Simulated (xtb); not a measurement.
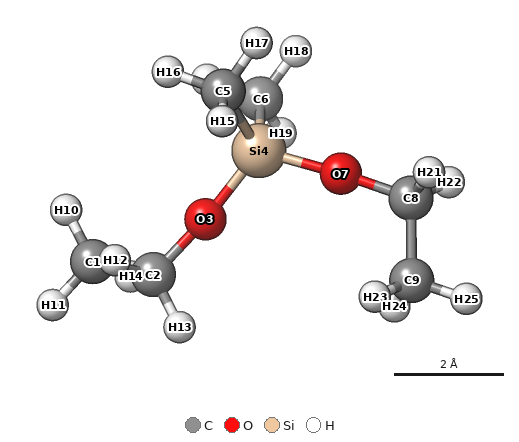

Figure 1. The structure as given in the input (ball-and-stick view, seen at a tilt; atoms are numbered from 1 in the order of the input). Bond lengths as drawn: C–C 1.53 Å, C–H 1.09 to 1.10 Å, C–O 1.40 Å, C–Si 1.93 Å and O–Si 1.61 Å.

C₆H₁₆O₂Si: calculation of the molecule and its ions

C₆H₁₆O₂Si, computed with GFN1-xTB (xtb 6.7.1 later snapshot).

The geometry was optimised with GFN1-xTB.

Input (input.xyz):
```
25

C     -0.72488300    -2.08279500     2.47445900
C     -1.52964600    -1.19108200     1.53283400
O     -0.69212200    -0.27682000     0.87824200
Si     0.39251900     0.73449700     0.24792400
C      2.13911300     0.24687700     0.89871400
C     -0.09770400     2.52172900     0.77019500
O      0.43549100     0.68815500    -1.36068000
C      0.42032000     0.57790500    -2.75888900
C     -0.54564200    -0.51798000    -3.20065500
H     -0.22059700    -1.47464700     3.22528700
H     -1.38857000    -2.78813400     2.97440700
H      0.02688300    -2.63745000     1.91316700
H     -2.04440400    -1.81251500     0.78446800
H     -2.29278000    -0.64227700     2.10513800
H      2.40715300    -0.77372000     0.60329200
H      2.21377100     0.27567100     1.98971600
H      2.93664200     0.89180100     0.51876400
H      0.58312300     3.28498600     0.38244200
H     -1.09467100     2.78915500     0.40258400
H     -0.12796700     2.65906800     1.85501900
H      1.43432000     0.34489700    -3.11745300
H      0.11495200     1.54004100    -3.19707100
H     -0.24266100    -1.47576600    -2.77796700
H     -1.55374700    -0.28860900    -2.85592300
H     -0.54891200    -0.59298700    -4.28802500
```

Hardware: 1 thread of Arm Neoverse V1, 24 GiB of memory available, shared host.

Launch command:
```bash
xtb input.xyz --chrg 0 --acc 10 --vipea --gfn 1 | tee xtb.out
```

Output:
```
* xtb version 6.7.1
   ID    Z sym.   atoms
    1    6 C      1, 2, 5, 6, 8, 9
    2    8 O      3, 7
    3   14 Si     4
    4    1 H      10-25

           -------------------------------------------------
          |                Calculation Setup                |
           -------------------------------------------------

          program call               : xtb input.xyz --chrg 0 --acc 10 --vipea --gfn 1
          coordinate file            : input.xyz
          omp threads                :                     1

           -------------------------------------------------
          |                 G F N 1 - x T B                 |
           -------------------------------------------------

      * Hamiltonian:
        H0-scaling (s, p, d)           1.850000    2.250000    2.000000
        zeta-weighting                 0.000000
      * Dispersion:
        s8                             2.400000
        a1                             0.630000
        a2                             5.000000
        s9                             0.000000
      * Repulsion:
        kExp                           1.500000
        rExp                           1.000000
      * Coulomb:
        alpha                          2.000000
        third order                    atomic
        anisotropic                    false
      * Halogen bond correction:
        rad-scale                      1.300000
        damping                        0.440000

          ...................................................
          :                      SETUP                      :
          :.................................................:
          :  # basis functions                  74          :
          :  # atomic orbitals                  73          :
          :  # shells                           51          :
          :  # electrons                        56          :
          :  # halogen bonds                     0          :
          :  max. iterations                   250          :
          :  Hamiltonian                  GFN1-xTB          :
          :  restarted?                      false          :
          :  GBSA solvation                  false          :
          :  PC potential                    false          :
          :  electronic temp.          300.0000000     K    :
          :  accuracy                   10.0000000          :
          :  -> integral cutoff          0.2000000E+02      :
          :  -> integral neglect         0.1000000E-06      :
          :  -> SCF convergence          0.1000000E-04 Eh   :
          :  -> wf. convergence          0.2000000E-03 e    :
          :  Broyden damping             0.4000000          :
          :  net charge                          0          :
          :  unpaired electrons                  0          :
          ...................................................

 iter      E             dE          RMSdq      gap      omega  full diag
   1    -33.0298057 -0.330298E+02  0.789E+00    7.29       0.0  T
   2    -33.0886413 -0.588356E-01  0.475E+00    7.40       1.0  T
   3    -33.0855352  0.310611E-02  0.644E-01    7.40       1.0  T
   4    -33.0882870 -0.275172E-02  0.270E-01    7.33       1.0  T
   5    -33.0914776 -0.319060E-02  0.487E-02    7.39       1.0  T
   6    -33.0914893 -0.117024E-04  0.131E-02    7.39       1.5  T
   7    -33.0914899 -0.602370E-06  0.521E-03    7.39       3.8  T
   8    -33.0914903 -0.424432E-06  0.473E-04    7.39      42.3  T
   9    -33.0914903 -0.308163E-08  0.923E-05    7.39     216.6  T

   *** convergence criteria satisfied after 9 iterations ***

         #    Occupation            Energy/Eh            Energy/eV
      -------------------------------------------------------------
         1        2.0000           -0.7635734             -20.7779
       ...           ...                  ...                  ...
        22        2.0000           -0.4769046             -12.9772
        23        2.0000           -0.4737365             -12.8910
        24        2.0000           -0.4628655             -12.5952
        25        2.0000           -0.4569020             -12.4329
        26        2.0000           -0.4546744             -12.3723
        27        2.0000           -0.4502171             -12.2510
        28        2.0000           -0.3967571             -10.7963 (HOMO)
        29                         -0.1251437              -3.4053 (LUMO)
        30                         -0.1236645              -3.3651
        31                         -0.1171460              -3.1877
        32                         -0.1148973              -3.1265
        33                         -0.1105928              -3.0094
       ...                                ...                  ...
        73                          1.4442793              39.3008
      -------------------------------------------------------------
                  HL-Gap            0.2716134 Eh            7.3910 eV
             Fermi-level           -0.2609504 Eh           -7.1008 eV

 SCC (total)                   0 d,  0 h,  0 min,  0.025 sec
 SCC setup                      ...        0 min,  0.000 sec (  0.646%)
 Dispersion                     ...        0 min,  0.000 sec (  0.305%)
 classical contributions        ...        0 min,  0.000 sec (  0.109%)
 integral evaluation            ...        0 min,  0.005 sec ( 21.385%)
 iterations                     ...        0 min,  0.008 sec ( 29.788%)
 molecular gradient             ...        0 min,  0.012 sec ( 46.785%)
 printout                       ...        0 min,  0.000 sec (  0.917%)

         :::::::::::::::::::::::::::::::::::::::::::::::::::::
         ::                     SUMMARY                     ::
         :::::::::::::::::::::::::::::::::::::::::::::::::::::
         :: total energy             -32.744678785850 Eh    ::
         :: gradient norm              0.000026417998 Eh/a0 ::
         :: HOMO-LUMO gap              7.390976489958 eV    ::
         ::.................................................::
         :: SCC energy               -33.091490292909 Eh    ::
         :: -> electrostatic           0.066913376382 Eh    ::
         :: repulsion energy           0.356833313915 Eh    ::
         :: dispersion energy         -0.010021806856 Eh    ::
         :: halogen bond corr.         0.000000000000 Eh    ::
         :: add. restraining           0.000000000000 Eh    ::
         :: total charge               0.000000000000 e     ::
         :::::::::::::::::::::::::::::::::::::::::::::::::::::

           -------------------------------------------------
          |        vertical delta SCC IP calculation        |
           -------------------------------------------------

 iter      E             dE          RMSdq      gap      omega  full diag
   1    -32.5694628 -0.325695E+02  0.917E-01    7.39       0.0  T
   2    -32.5927812 -0.233183E-01  0.420E-01    7.83       1.0  T
   3    -32.5950286 -0.224749E-02  0.293E-01    7.84       1.0  T
   4    -32.5957301 -0.701425E-03  0.192E-01    7.84       1.0  T
   5    -32.5957350 -0.488419E-05  0.869E-02    7.83       1.0  T
   6    -32.5958970 -0.162085E-03  0.502E-02    7.83       1.0  T
   7    -32.5960365 -0.139419E-03  0.668E-03    7.83       3.0  T
   8    -32.5960377 -0.118990E-05  0.550E-03    7.83       3.6  T
   9    -32.5960388 -0.111781E-05  0.955E-04    7.83      20.9  T
  10    -32.5960388 -0.208341E-07  0.275E-04    7.83      72.7  T
     SCC iter.                  ...        0 min,  0.008 sec
     gradient                   ...        0 min,  0.012 sec
------------------------------------------------------------------------
empirical IP shift (eV):    4.8455
delta SCC IP (eV):    8.6364
------------------------------------------------------------------------
           -------------------------------------------------
          |        vertical delta SCC EA calculation        |
           -------------------------------------------------

 iter      E             dE          RMSdq      gap      omega  full diag
   1    -33.0505509 -0.330506E+02  0.105E+00    0.54       0.0  T
   2    -33.0717996 -0.212487E-01  0.104E+00    0.12       1.0  T
   3    -33.0562012  0.155985E-01  0.103E+00    0.25       1.0  T
   4    -33.0925997 -0.363985E-01  0.888E-01    0.07       1.0  T
   5    -33.1198386 -0.272389E-01  0.545E-01    0.05       1.0  T
   6    -33.0703108  0.495278E-01  0.866E-01    0.15       1.0  T
   7    -33.0934591 -0.231483E-01  0.594E-01    0.32       1.0  T
   8    -33.1255633 -0.321041E-01  0.374E-01    0.11       1.0  T
   9    -33.1171152  0.844808E-02  0.463E-01    0.04       1.0  T
  10    -33.1239379 -0.682267E-02  0.353E-01    0.10       1.0  T
  11    -33.1351265 -0.111887E-01  0.226E-01    0.03       1.0  T
  12    -33.1387180 -0.359142E-02  0.124E-01    0.06       1.0  T
  13    -33.1393027 -0.584712E-03  0.105E-01    0.07       1.0  T
  14    -33.1402712 -0.968481E-03  0.590E-02    0.05       1.0  T
  15    -33.1407475 -0.476331E-03  0.153E-02    0.05       1.3  T
  16    -33.1407573 -0.984370E-05  0.107E-02    0.04       1.9  T
  17    -33.1407710 -0.136722E-04  0.214E-03    0.04       9.3  T
  18    -33.1407714 -0.434079E-06  0.135E-03    0.04      14.9  T
  19    -33.1407716 -0.140515E-06  0.535E-04    0.04      37.4  T
     SCC iter.                  ...        0 min,  0.014 sec
     gradient                   ...        0 min,  0.012 sec
------------------------------------------------------------------------
empirical EA shift (eV):    4.8455
delta SCC EA (eV):   -3.5045
------------------------------------------------------------------------
           -------------------------------------------------
          |                Property Printout                |
           -------------------------------------------------

    * Orbital Energies and Occupations

         #    Occupation            Energy/Eh            Energy/eV
      -------------------------------------------------------------
         1        2.0000           -0.6144158             -16.7191
       ...           ...                  ...                  ...
        17        2.0000           -0.3562088              -9.6929
        18        2.0000           -0.3541229              -9.6362
        19        2.0000           -0.3381042              -9.2003
        20        2.0000           -0.3350757              -9.1179
        21        2.0000           -0.3318943              -9.0313
        22        2.0000           -0.3293815              -8.9629
        23        2.0000           -0.3239223              -8.8144
        24        2.0000           -0.3146194              -8.5612
        25        2.0000           -0.3079499              -8.3797
        26        2.0000           -0.3051450              -8.3034
        27        2.0000           -0.3003958              -8.1742
        28        2.0000           -0.2495720              -6.7912
        29        0.6690            0.0257153               0.6997 (HOMO)
        30        0.2677            0.0273400               0.7440 (LUMO)
        31        0.0419            0.0293567               0.7988
        32        0.0211            0.0300272               0.8171
        33        0.0002            0.0343403               0.9344
        34                          0.0448907               1.2215
        35                          0.0582824               1.5859
        36                          0.0627147               1.7066
        37                          0.0693841               1.8880
        38                          0.0719161               1.9569
        39                          0.0916192               2.4931
        40                          0.0939926               2.5577
       ...                                ...                  ...
        73                          1.5927271              43.3403
      -------------------------------------------------------------
                  HL-Gap            0.0016247 Eh            0.0442 eV
             Fermi-level           -0.0427722 Eh           -1.1639 eV

  Mulliken/CM5 charges         n(s)   n(p)   n(d)
     1     -0.07786 -0.22588   1.021  3.057  0.000
     2      0.21944  0.14090   0.987  2.793  0.000
     3     -0.39891 -0.45801   1.612  4.787  0.000
     4      0.42488  0.32377   0.998  1.515  1.063
     5     -0.15365 -0.26328   1.013  3.140  0.000
     6     -0.15850 -0.26789   1.013  3.146  0.000
     7     -0.40110 -0.46004   1.614  4.787  0.000
     8      0.21918  0.14061   0.988  2.793  0.000
     9     -0.07776 -0.22567   1.020  3.058  0.000
    10     -0.04069  0.01325   1.041  0.000  0.000
    11     -0.06493 -0.01325   1.065  0.000  0.000
    12     -0.03182  0.02212   1.032  0.000  0.000
    13     -0.03727  0.02452   1.037  0.000  0.000
    14     -0.03347  0.02828   1.033  0.000  0.000
    15     -0.01327  0.04128   1.013  0.000  0.000
    16     -0.04393  0.01003   1.044  0.000  0.000
    17     -0.03538  0.01855   1.035  0.000  0.000
    18     -0.03467  0.01930   1.035  0.000  0.000
    19     -0.01198  0.04258   1.012  0.000  0.000
    20     -0.03732  0.01662   1.037  0.000  0.000
    21     -0.03813  0.02361   1.038  0.000  0.000
    22     -0.04007  0.02168   1.040  0.000  0.000
    23     -0.02502  0.02898   1.025  0.000  0.000
    24     -0.02756  0.02646   1.028  0.000  0.000
    25     -0.08019 -0.02850   1.080  0.000  0.000

Wiberg/Mayer (AO) data.
largest (>0.10) Wiberg bond orders for each atom

 ---------------------------------------------------------------------------
     #   Z sym  total        # sym  WBO       # sym  WBO       # sym  WBO
 ---------------------------------------------------------------------------
     1   6      3.969 --     2      1.005    12      0.976    11      0.976
                            10      0.975
     2   6      3.900 --     1      1.005    14      0.972    13      0.969
                             3      0.918
     3   8      2.373 --     4      1.351     2      0.918
     4  14      4.961 --     3      1.351     7      1.348     5      0.981
                             6      0.971
     5   6      3.931 --     4      0.981    17      0.955    16      0.953
                            15      0.944
     6   6      3.922 --     4      0.971    18      0.956    20      0.956
                            19      0.948
     7   8      2.372 --     4      1.348     8      0.917
     8   6      3.899 --     9      1.005    22      0.970    21      0.970
                             7      0.917
     9   6      3.961 --     8      1.005    23      0.976    24      0.976
                            25      0.975
    10   1      1.062 --     1      0.975
    11   1      1.035 --     1      0.976
    12   1      1.048 --     1      0.976
    13   1      1.030 --     2      0.969
    14   1      1.024 --     2      0.972
    15   1      1.034 --     5      0.944
    16   1      1.067 --     5      0.953
    17   1      1.042 --     5      0.955
    18   1      1.033 --     6      0.956
    19   1      1.021 --     6      0.948
    20   1      1.046 --     6      0.956
    21   1      1.034 --     8      0.970
    22   1      1.034 --     8      0.970
    23   1      1.024 --     9      0.976
    24   1      1.027 --     9      0.976
    25   1      1.028 --     9      0.975
 ---------------------------------------------------------------------------

Topologies differ in total number of bonds
Writing topology from bond orders to xtbtopo.mol

 dipole moment from electron density (au)
     X       Y       Z
  -0.2997  -0.0544  -0.2757  total (Debye):    1.044

           -------------------------------------------------
          | TOTAL ENERGY              -32.793960067181 Eh   |
          | GRADIENT NORM               0.015111002671 Eh/α |
          | HOMO-LUMO GAP               0.044211415438 eV   |
           -------------------------------------------------

------------------------------------------------------------------------
------------------------------------------------------------------------
 total:
 *  cpu-time:     0 d,  0 h,  0 min,  0.092 sec
 * ratio c/w:     1.000 speedup
 SCF:
 *  cpu-time:     0 d,  0 h,  0 min,  0.083 sec
 * ratio c/w:     1.000 speedup
```

Standard error:
```
normal termination of xtb
```

Key numbers:

| quantity | value |
| --- | --- |
| outcome | converged |
| electrons treated | 56 |
| total energy | −32.744679 hartree |
| dispersion energy | −0.010022 hartree |
| basis functions | 74 |
| peak memory | 0.072 GiB |

Settings chosen away from the usual ones: method = gfn1-xtb; task = vipea; x = {"accuracy": 10}; geo = {"prev": "A"}. These settings are looser than, or depart from, a standard set-up, so the numbers are not reference values for this system.
